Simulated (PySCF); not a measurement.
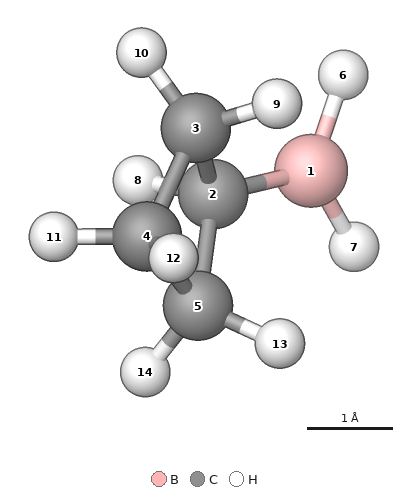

**Figure 1.** The structure (ball-and-stick view, seen at a tilt; atoms are numbered from 1 in the order of the input).

Core-level calculation, with input and output: C4H9B

C4H9B, computed with delta-SCF UKS B3LYP, pcX-2 on the ionised atom, pcseg-1 elsewhere, spin-free X2C (PySCF 2.14.0).

Figures and captions count atoms from 1; the log counts them from 0 in places.

Input:
```
{"job": {"kind": "xps", "xc": "B3LYP"}, "charge": 0, "multiplicity": 1}
B      1.742045    -1.056967    -0.276682
C      0.388250    -0.320301    -0.434352
C      0.165182     1.164134    -0.038460
C     -1.286949     0.807781     0.333801
C     -0.902836    -0.684197     0.341471
H      2.784675    -0.474775    -0.487369
H      1.783662    -2.235633     0.003238
H      0.203254    -0.429945    -1.528316
H      0.762592     1.446506     0.842907
H      0.322856     1.928366    -0.814115
H     -1.982429     1.041404    -0.487603
H     -1.694945     1.234705     1.262576
H     -0.678870    -1.051090     1.355773
H     -1.599353    -1.394264    -0.129428
```

The first line tells a small driver script what to run in PySCF; the rest is the geometry in Å.

Machine: 1 CPU thread, shared host.

Launch command:
```bash
OMP_NUM_THREADS=1 python <driver script> task.json out
```

Log:
```
ground state, core basis on atom 0 (B), 146 functions
  cycle   1  E = -182.64976123  |g| = 3.50e-01
  cycle   2  E = -182.63193995  |g| = 4.47e-01
  cycle   3  E = -182.68558360  |g| = 4.55e-02
  cycle   4  E = -182.68607074  |g| = 1.16e-02
  cycle   5  E = -182.68610967  |g| = 3.53e-03
  cycle   6  E = -182.68611291  |g| = 8.81e-04
  cycle   7  E = -182.68611353  |g| = 1.58e-04
  E(ground) = -182.68661883 Eh
hole in B 1s of atom 0
  cycle   1  E = -175.06380034  |g| = 1.15e+00
  cycle   2  E = -173.18535519  |g| = 1.91e+00
  cycle   3  E = -175.30038576  |g| = 5.15e-01
  cycle   4  E = -175.45427406  |g| = 1.93e-01
  cycle   5  E = -175.47278763  |g| = 5.66e-02
  cycle   6  E = -175.47448881  |g| = 1.39e-02
  cycle   7  E = -175.47462456  |g| = 5.93e-03
  cycle   8  E = -175.47466425  |g| = 3.41e-03
  cycle   9  E = -175.47468814  |g| = 1.57e-03
  cycle  10  E = -175.47469831  |g| = 8.64e-04
  cycle  11  E = -175.47470005  |g| = 3.52e-04
  E(ion) = -175.47517235 Eh   <S^2> = 0.7871   hole on atom = 1.000   binding energy = 196.233 eV
ground state, core basis on atom 1 (C), 146 functions
  cycle   1  E = -182.69328552  |g| = 4.31e-02
  cycle   2  E = -182.69324396  |g| = 2.12e-02
  cycle   3  E = -182.69329191  |g| = 1.61e-02
  cycle   4  E = -182.69335572  |g| = 9.42e-04
  cycle   5  E = -182.69335709  |g| = 2.37e-04
  E(ground) = -182.69373334 Eh
hole in C 1s of atom 1
  cycle   1  E = -171.46382277  |g| = 1.52e+00
  cycle   2  E = -170.81223046  |g| = 1.85e+00
  cycle   3  E = -171.99780138  |g| = 2.80e-01
  cycle   4  E = -172.02902782  |g| = 5.56e-02
  cycle   5  E = -172.03018249  |g| = 2.18e-02
  cycle   6  E = -172.03042718  |g| = 3.49e-03
  cycle   7  E = -172.03043605  |g| = 1.10e-03
  cycle   8  E = -172.03043737  |g| = 3.81e-04
  E(ion) = -172.03078527 Eh   <S^2> = 0.7605   hole on atom = 1.000   binding energy = 290.154 eV
ground state, core basis on atom 2 (C), 146 functions
  cycle   1  E = -182.69391855  |g| = 4.30e-02
  cycle   2  E = -182.69388724  |g| = 1.92e-02
  cycle   3  E = -182.69391892  |g| = 1.51e-02
  cycle   4  E = -182.69397274  |g| = 6.00e-04
  cycle   5  E = -182.69397211  |g| = 2.01e-04
  E(ground) = -182.69415367 Eh
hole in C 1s of atom 2
  cycle   1  E = -171.45463356  |g| = 1.52e+00
  cycle   2  E = -170.83098190  |g| = 1.83e+00
  cycle   3  E = -171.98758428  |g| = 2.72e-01
  cycle   4  E = -172.01707583  |g| = 4.97e-02
  cycle   5  E = -172.01814237  |g| = 1.46e-02
  cycle   6  E = -172.01825355  |g| = 4.41e-03
  cycle   7  E = -172.01826554  |g| = 1.38e-03
  cycle   8  E = -172.01826741  |g| = 5.20e-04
  cycle   9  E = -172.01826830  |g| = 2.10e-04
  E(ion) = -172.01853547 Eh   <S^2> = 0.7611   hole on atom = 1.000   binding energy = 290.498 eV
ground state, core basis on atom 3 (C), 146 functions
  cycle   1  E = -182.69386448  |g| = 4.25e-02
  cycle   2  E = -182.69384496  |g| = 1.70e-02
  cycle   3  E = -182.69386287  |g| = 1.42e-02
  cycle   4  E = -182.69391285  |g| = 5.81e-04
  cycle   5  E = -182.69391161  |g| = 2.15e-04
  E(ground) = -182.69419209 Eh
hole in C 1s of atom 3
  cycle   1  E = -171.45692308  |g| = 1.52e+00
  cycle   2  E = -170.87185569  |g| = 1.80e+00
  cycle   3  E = -171.98754699  |g| = 2.69e-01
  cycle   4  E = -172.01626228  |g| = 4.85e-02
  cycle   5  E = -172.01724696  |g| = 1.71e-02
  cycle   6  E = -172.01740288  |g| = 4.34e-03
  cycle   7  E = -172.01741471  |g| = 1.38e-03
  cycle   8  E = -172.01741697  |g| = 5.47e-04
  cycle   9  E = -172.01741697  |g| = 1.58e-04
  E(ion) = -172.01771983 Eh   <S^2> = 0.7608   hole on atom = 1.000   binding energy = 290.522 eV
```

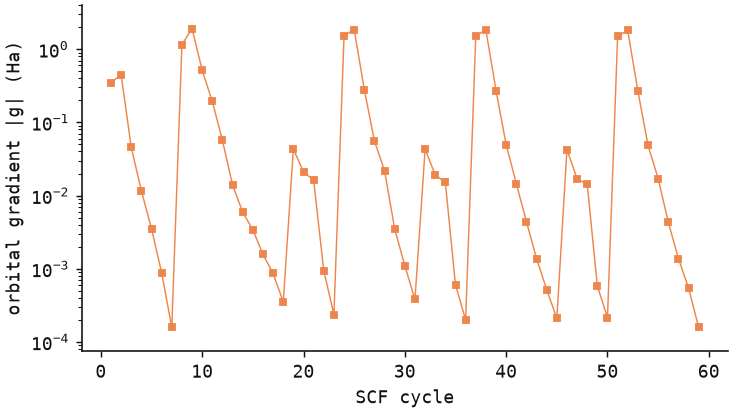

**Figure 2.** Convergence of the self-consistent field: orbital gradient |g| against the SCF cycle. All cycles printed in the log are drawn one after another.

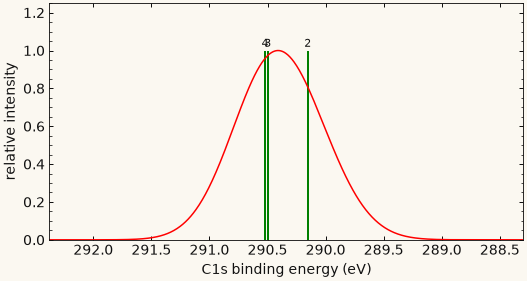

**Figure 3.** C1s binding energies by ΔSCF of the atoms computed, labelled by atom number, with a Gaussian envelope of 0.8 eV full width. They run from 290.15 eV (atom 2) to 290.52 eV (atom 4).

Key numbers:

| quantity | value |
| --- | --- |
| outcome | converged |
| wall time | 26 s |
| peak memory | 0.57 GiB |

Hardware: one thread of Arm Neoverse V1. The machine was shared with other jobs.
